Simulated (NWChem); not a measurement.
## Property calculation of BCl₃

BCl₃, computed with B3LYP/def2-TZVPP, RKS (NWChem 7.3.0).

The geometry comes from this level: PBE0-D4/def2-TZVP.

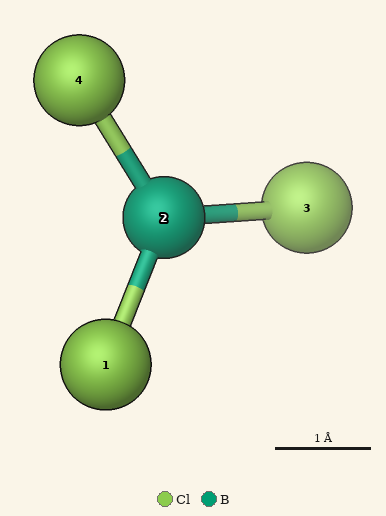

Figure 1. The structure as given in the input (ball-and-stick view, seen at a tilt; atoms are numbered from 1 in the order of the input). Bond lengths as drawn: B–Cl 1.74 Å.

Input file
```
echo
START input
TITLE "BCl3 properties"
memory 2200 mb
charge 0
GEOMETRY noautosym nocenter noautoz
  Cl      -0.257920       0.516440       1.638340
  B        0.000000       0.000000      -0.000010
  Cl       0.942010      -1.423060      -0.324000
  Cl      -0.684100       0.906610      -1.314320
END
BASIS spherical bse
  Cl library def2-TZVPP
  B library def2-TZVPP
END
DFT
  xc b3lyp
  grid fine
  convergence energy 1e-08
  maxiter 100
  mulliken
  noprint "final vectors analysis"
END
PROPERTY
  dipole
  quadrupole
  mulliken
END
TASK dft property
```

Run on 1 thread of Intel Xeon (Granite Rapids), 12 GiB of memory available, shared host.

Run as:
```bash
nwchem input.nw > input.out
```

The program's output
```
============================== echo of input deck ==============================
echo
START input
TITLE "BCl3 properties"
memory 2200 mb
charge 0
GEOMETRY noautosym nocenter noautoz
  Cl      -0.257920       0.516440       1.638340
  B        0.000000       0.000000      -0.000010
  Cl       0.942010      -1.423060      -0.324000
  Cl      -0.684100       0.906610      -1.314320
END
BASIS spherical bse
  Cl library def2-TZVPP
  B library def2-TZVPP
END
DFT
  xc b3lyp
  grid fine
  convergence energy 1e-08
  maxiter 100
  mulliken
  noprint "final vectors analysis"
END
PROPERTY
  dipole
  quadrupole
  mulliken
END
TASK dft property
================================================================================

             Northwest Computational Chemistry Package (NWChem) 7.3.0
             --------------------------------------------------------

           Job information
           ---------------

    nwchem branch   = 7.3.0
    use scalapack   = T
    input           = input.nw
    prefix          = input.
    data base       = ./input.db
    status          = startup
    nproc           =        1

           Memory information
           ------------------

    heap     =     72089596 doubles =      550.0 Mbytes
    stack    =     72089601 doubles =      550.0 Mbytes
    global   =    144179200 doubles =     1100.0 Mbytes (distinct from heap & stack)
    total    =    288358397 doubles =     2200.0 Mbytes
    verify   = yes
    hardfail = no

           Directory information
           ---------------------

  0 permanent = .
  0 scratch   = .

                                NWChem Input Module
                                -------------------

                                  BCl3 properties
                                  ---------------

 Scaling coordinates for geometry "geometry" by  1.889725989
 (inverse scale =  0.529177249)

                             Geometry "geometry" -> ""
                             -------------------------

 Output coordinates in angstroms (scale by  1.889725989 to convert to a.u.)

  No.       Tag          Charge          X              Y              Z
 ---- ---------------- ---------- -------------- -------------- --------------
    1 Cl                  17.0000    -0.25792000     0.51644000     1.63834000
    2 B                    5.0000     0.00000000     0.00000000    -0.00001000
    3 Cl                  17.0000     0.94201000    -1.42306000    -0.32400000
    4 Cl                  17.0000    -0.68410000     0.90661000    -1.31432000

      Atomic Mass
      -----------

      Cl                34.968850
      B                 11.009310

 Effective nuclear repulsion energy (a.u.)     230.1731784266

            Nuclear Dipole moment (a.u.)
            ----------------------------
        X                 Y               Z
 ---------------- ---------------- ----------------
    -0.0003212534    -0.0003212534     0.0005480205

            XYZ format geometry
            -------------------
     4
 geometry
 Cl                   -0.25792000     0.51644000     1.63834000
 B                     0.00000000     0.00000000    -0.00001000
 Cl                    0.94201000    -1.42306000    -0.32400000
 Cl                   -0.68410000     0.90661000    -1.31432000

 ==============================================================================
                                internuclear distances
 ------------------------------------------------------------------------------
       center one      |      center two      | atomic units |  angstroms
 ------------------------------------------------------------------------------
    2 B                |   1 Cl               |     3.28259  |     1.73707
    3 Cl               |   2 B                |     3.28261  |     1.73708
    4 Cl               |   2 B                |     3.28255  |     1.73705
 ------------------------------------------------------------------------------
                         number of included internuclear distances:          3
 ==============================================================================

 ==============================================================================
                                 internuclear angles
 ------------------------------------------------------------------------------
        center 1       |       center 2       |       center 3       |  degrees
 ------------------------------------------------------------------------------
    1 Cl               |   2 B                |   3 Cl               |   120.00
    1 Cl               |   2 B                |   4 Cl               |   120.00
    3 Cl               |   2 B                |   4 Cl               |   120.00
 ------------------------------------------------------------------------------
                            number of included internuclear angles:          3
 ==============================================================================

                      Basis "ao basis" -> "" (spherical)
                      -----
  [basis functions not shown]

 Summary of "ao basis" -> "" (spherical)
 ------------------------------------------------------------------------------
       Tag                 Description            Shells   Functions and Types
 ---------------- ------------------------------  ------  ---------------------
 Cl                        def2-TZVPP               14       42   5s5p3d1f
 B                         def2-TZVPP               11       31   5s3p2d1f

                              NWChem Property Module
                              ----------------------

                                  BCl3 properties

  itol2e modified to match energy
  convergence criterion.

                                 NWChem DFT Module
                                 -----------------

                                  BCl3 properties

 Summary of "ao basis" -> "ao basis" (spherical)
 ------------------------------------------------------------------------------
       Tag                 Description            Shells   Functions and Types
 ---------------- ------------------------------  ------  ---------------------
 Cl                        def2-TZVPP               14       42   5s5p3d1f
 B                         def2-TZVPP               11       31   5s3p2d1f

  Caching 1-el integrals

            General Information
            -------------------
          SCF calculation type: DFT
          Wavefunction type:  closed shell.
          No. of atoms     :     4
          No. of electrons :    56
           Alpha electrons :    28
            Beta electrons :    28
          Charge           :     0
          Spin multiplicity:     1
          Use of symmetry is: off; symmetry adaption is: off
          Maximum number of iterations: 100
          AO basis - number of functions:   157
                     number of shells:    53
          Convergence on energy requested:  1.00D-08
          Convergence on density requested:  1.00D-05
          Convergence on gradient requested:  5.00D-04

              XC Information
              --------------
                         B3LYP Method XC Potential
                     Hartree-Fock (Exact) Exchange  0.200
                        Slater Exchange Functional  0.800 local
                    Becke 1988 Exchange Functional  0.720 non-local
              Lee-Yang-Parr Correlation Functional  0.810
                  VWN I RPA Correlation Functional  0.190 local

             Grid Information
             ----------------
          Grid used for XC integration:  fine
          Radial quadrature: Mura-Knowles
          Angular quadrature: Lebedev.
          Tag              B.-S. Rad. Rad. Pts. Rad. Cut. Ang. Pts.
          ---              ---------- --------- --------- ---------
          Cl                  1.00      123          10.0       770
          B                   0.85       70           8.0       590
          Grid pruning is: on
          Number of quadrature shells:   439
          Spatial weights used:  Erf1

          Convergence Information
          -----------------------
          Convergence aids based upon iterative change in
          total energy or number of iterations.
          Levelshifting, if invoked, occurs when the
          HOMO/LUMO gap drops below (HL_TOL):  1.00D-02
          DIIS, if invoked, will attempt to extrapolate
          using up to (NFOCK): 10 stored Fock matrices.

                    Damping( 0%)  Levelshifting(0.5)       DIIS
                  --------------- ------------------- ---------------
          dE  on:    start            ASAP                start
          dE off:    2 iters        100 iters           100 iters

      Screening Tolerance Information
      -------------------------------
          Density screening/tol_rho:  1.00D-11
          AO Gaussian exp screening on grid/accAOfunc:  18
          CD Gaussian exp screening on grid/accCDfunc:  20
          XC Gaussian exp screening on grid/accXCfunc:  20
          Schwarz screening/accCoul:  1.00D-09

      Superposition of Atomic Density Guess
      -------------------------------------

 Sum of atomic energies:       -1402.96777866

      Non-variational initial energy
      ------------------------------

 Total energy =   -1404.104469
 1-e energy   =   -2396.323631
 2-e energy   =     762.045983
 HOMO         =      -0.402282
 LUMO         =       0.039211

   Time after variat. SCF:      0.6

     ---------------------------------------------
      Total Density - Mulliken Population Analysis
     ---------------------------------------------

    Atom       Charge   Shell Charges
 -----------   ------   -------------------------------------------------------
    1 Cl  17    17.25   2.01  0.45  1.52  1.10  0.82  4.19  1.69  1.11  2.92  1.43  0.00  0.01  0.02  0.00
    2 B    5     4.24   0.91  1.07  0.48  0.38  0.02  0.57  0.52  0.06  0.06  0.15  0.02
    3 Cl  17    17.25   2.01  0.45  1.52  1.10  0.82  4.19  1.69  1.11  2.92  1.43  0.00  0.01  0.02  0.00
    4 Cl  17    17.25   2.01  0.45  1.52  1.10  0.82  4.19  1.69  1.11  2.92  1.43  0.00  0.01  0.02  0.00
   Time prior to 1st pass:      0.6

 Grid_pts file          = ./input.gridpts.0
 Record size in doubles =  12289        No. of grid_pts per rec  =   3070
 Max. records in memory =    123        Max. recs in file   = *********

           Memory utilization after 1st SCF pass:
           Heap Space remaining (MW):       37.02            37017060
          Stack Space remaining (MW):       72.09            72088652

   convergence    iter        energy       DeltaE   RMS-Dens  Diis-err    time
 ---------------- ----- ----------------- --------- --------- ---------  ------
 d= 0,ls=0.0,diis     1  -1405.5725142423 -1.64D+03  5.35D-03  1.79D+00     3.6
 d= 0,ls=0.0,diis     2  -1405.4952875097  7.72D-02  4.75D-03  1.40D+00     6.5
 d= 0,ls=0.0,diis     3  -1405.6240432267 -1.29D-01  1.61D-03  3.41D-01     9.4
 d= 0,ls=0.0,diis     4  -1405.6660589172 -4.20D-02  1.63D-04  1.49D-03    12.2
 d= 0,ls=0.0,diis     5  -1405.6661716703 -1.13D-04  3.20D-05  8.75D-05    15.2
  Resetting Diis
 d= 0,ls=0.0,diis     6  -1405.6661828982 -1.12D-05  5.34D-06  2.64D-06    18.1
 d= 0,ls=0.0,diis     7  -1405.6661830771 -1.79D-07  2.68D-06  1.33D-07    21.1
 d= 0,ls=0.0,diis     8  -1405.6661830697  7.41D-09  1.37D-06  2.03D-07    24.0

         Total DFT energy =    -1405.666183069672
      One electron energy =    -2398.105978532481
           Coulomb energy =      851.207758193891
    Exchange-Corr. energy =      -88.941141157637
 Nuclear repulsion energy =      230.173178426555

 Numeric. integr. density =       55.999999952674

     Total iterative time =     23.4s

     ---------------------------------------------
      Total Density - Mulliken Population Analysis
     ---------------------------------------------

    Atom       Charge   Shell Charges
 -----------   ------   -------------------------------------------------------
    1 Cl  17    17.09   2.01  0.43  1.52  1.15  0.78  4.19  1.66  1.16  2.78  1.35  0.00  0.01  0.03  0.00
    2 B    5     4.72   0.91  1.06  0.53  0.30 -0.01  0.95  0.60  0.11  0.07  0.17  0.03
    3 Cl  17    17.09   2.01  0.43  1.52  1.15  0.78  4.19  1.66  1.16  2.78  1.35  0.00  0.01  0.03  0.00
    4 Cl  17    17.09   2.01  0.43  1.52  1.15  0.78  4.19  1.66  1.16  2.78  1.35  0.00  0.01  0.03  0.00

     -------------------------------------------
      Total Density - Lowdin Population Analysis
     -------------------------------------------

    Atom       Charge   Shell Charges
 -----------   ------   -------------------------------------------------------
    1 Cl  17    16.39   1.98  0.84  1.14  0.84  0.66  3.93  1.90  1.26  2.38  1.40  0.00  0.01  0.06  0.01
    2 B    5     6.82   0.95  1.00  0.37  0.33  0.21  0.83  1.08  0.57  0.12  1.14  0.22
    3 Cl  17    16.39   1.98  0.84  1.14  0.84  0.66  3.93  1.90  1.26  2.38  1.40  0.00  0.01  0.06  0.01
    4 Cl  17    16.39   1.98  0.84  1.14  0.84  0.66  3.93  1.90  1.26  2.38  1.40  0.00  0.01  0.06  0.01

 center of mass
 --------------
 x =  -0.00000570 y =  -0.00000570 z =   0.00000961

 moments of inertia (a.u.)
 ------------------
         952.844276957268         261.483983075128         -21.398056559806
         261.483983075128         741.572376924638         -14.435678812327
         -21.398056559806         -14.435678812327         566.393898228185

     Multipole analysis of the density
     ---------------------------------

     L   x y z        total         alpha         beta         nuclear
     -   - - -        -----         -----         ----         -------
     0   0 0 0     -0.000000    -28.000000    -28.000000     56.000000

     1   1 0 0     -0.000020      0.000151      0.000151     -0.000321
     1   0 1 0      0.000030      0.000176      0.000176     -0.000321
     1   0 0 1     -0.000046     -0.000297     -0.000297      0.000548

     2   2 0 0    -31.566127    -58.943433    -58.943433     86.320739
     2   1 1 0      0.336696     63.728169     63.728169   -127.119643
     2   1 0 1     -0.027494     -5.215047     -5.215047     10.402600
     2   0 2 0    -31.838180   -110.434055   -110.434055    189.029931
     2   0 1 1     -0.018681     -3.518271     -3.518271      7.017861
     2   0 0 2    -32.063816   -153.128115   -153.128115    274.192415

          -------------
          Dipole Moment
          -------------

 Center of charge (in au) is the expansion point
         X =      -0.0000057 Y =      -0.0000057 Z =       0.0000098

   Dipole moment        0.0000589628 A.U.
             DMX       -0.0000202288 DMXEFC        0.0000000000
             DMY        0.0000300877 DMYEFC        0.0000000000
             DMZ       -0.0000464988 DMZEFC        0.0000000000
   -EFC- dipole         0.0000000000 A.U.
   Total dipole         0.0000589628 A.U.

   Dipole moment        0.0001498696 Debye(s)
             DMX       -0.0000514169 DMXEFC        0.0000000000
             DMY        0.0000764758 DMYEFC        0.0000000000
             DMZ       -0.0001181891 DMZEFC        0.0000000000
   -EFC- dipole         0.0000000000 DEBYE(S)
   Total dipole         0.0001498696 DEBYE(S)

 1 a.u. = 2.541766 Debyes

          -----------------
          Quadrupole Moment
          -----------------

 Center of charge (in au) is the expansion point
         X =      -0.0000057 Y =      -0.0000057 Z =       0.0000098

 < R**2 > = 645.011207 a.u.  ( 1 a.u. = 0.280023 10**(-16) cm**2 )
 ( also called diamagnetic susceptibility )

   Second moments in atomic units

   Component  Electronic+nuclear     Point charges             Total
  --------------------------------------------------------------------------
      XX          -31.5661274043          0.0000000000        -31.5661274043
      YY          -31.8381798305          0.0000000000        -31.8381798305
      ZZ          -32.0638156003          0.0000000000        -32.0638156003
      XY            0.3366964362          0.0000000000          0.3366964362
      XZ           -0.0274943741          0.0000000000         -0.0274943741
      YZ           -0.0186811553          0.0000000000         -0.0186811553

   Second moments in buckingham(s)

   Component  Electronic+nuclear     Point charges             Total
  --------------------------------------------------------------------------
      XX          -42.4536319735          0.0000000000        -42.4536319735
      YY          -42.8195182741          0.0000000000        -42.8195182741
      ZZ          -43.1229783028          0.0000000000        -43.1229783028
      XY            0.4528267406          0.0000000000          0.4528267406
      XZ           -0.0369774862          0.0000000000         -0.0369774862
      YZ           -0.0251244912          0.0000000000         -0.0251244912

   Quadrupole moments in atomic units

   Component  Electronic+nuclear     Point charges             Total
  --------------------------------------------------------------------------
      XX            0.3848703111          0.0000000000          0.3848703111
      YY           -0.0232083282          0.0000000000         -0.0232083282
      ZZ           -0.3616619829          0.0000000000         -0.3616619829
      XY            0.5050446542          0.0000000000          0.5050446542
      XZ           -0.0412415612          0.0000000000         -0.0412415612
      YZ           -0.0280217329          0.0000000000         -0.0280217329

   Quadrupole moments in buckingham(s)

   Component  Electronic+nuclear     Point charges             Total
  --------------------------------------------------------------------------
      XX            0.5176163149          0.0000000000          0.5176163149
      YY           -0.0312131359          0.0000000000         -0.0312131359
      ZZ           -0.4864031791          0.0000000000         -0.4864031791
      XY            0.6792401110          0.0000000000          0.6792401110
      XZ           -0.0554662293          0.0000000000         -0.0554662293
      YZ           -0.0376867369          0.0000000000         -0.0376867369

 1 a.u. = 1.344911 Buckinghams = 1.344911 10**(-26) esu*cm**2

          ----------------------------
          Mulliken population analysis
          ----------------------------

 Total      S,P,D,... shell population
 --------------------------------
    Atom          S        P        D        F
 --------------------------------------------------------------------------------------
     1 Cl     5.89678  11.14856   0.04421   0.00335
     2 B      2.79848   1.65018   0.24570   0.02695
     3 Cl     5.89678  11.14856   0.04421   0.00335
     4 Cl     5.89677  11.14854   0.04421   0.00335

          ----- Total      gross population on atoms ----

              1  Cl  17.0    17.09290
              2  B    5.0     4.72131
              3  Cl  17.0    17.09290
              4  Cl  17.0    17.09289

          ----- Bond indices -----
  1- 1   0.00000  1- 2   1.31132  1- 3   0.02863  1- 4   0.02863
  2- 1   1.31132  2- 2   0.00000  2- 3   1.31132  2- 4   1.31134
  3- 1   0.02863  3- 2   1.31132  3- 3   0.00000  3- 4   0.02863
  4- 1   0.02863  4- 2   1.31134  4- 3   0.02863  4- 4   0.00000

 Large bond indices
 ------------------
  1   Cl-  2   B    1.31132
  2   B -  3   Cl   1.31132
  2   B -  4   Cl   1.31134

                                                                Free electrons             Valency
                              Number of         Sum of          + Bond indices         - Bond indices
                Valency     Free electrons    Bond indices     =Mulliken charge     = Net spin population
     1  Cl      1.36858       15.72432          1.36858          17.09290                -0.00000
     2  B       3.93399        0.78733          3.93399           4.72131                -0.00000
     3  Cl      1.36859       15.72431          1.36859          17.09290                -0.00000
     4  Cl      1.36861       15.72427          1.36861          17.09289                 0.00000

 Task  times  cpu:       24.1s     wall:       24.1s
 Total times  cpu:       24.1s     wall:       24.1s
```

Key numbers

```csv
quantity,value
outcome,converged
total energy,−1405.666183 hartree
basis functions,157
dipole moment,0.00 D
wall time,25 s
peak memory,0.13 GiB
```
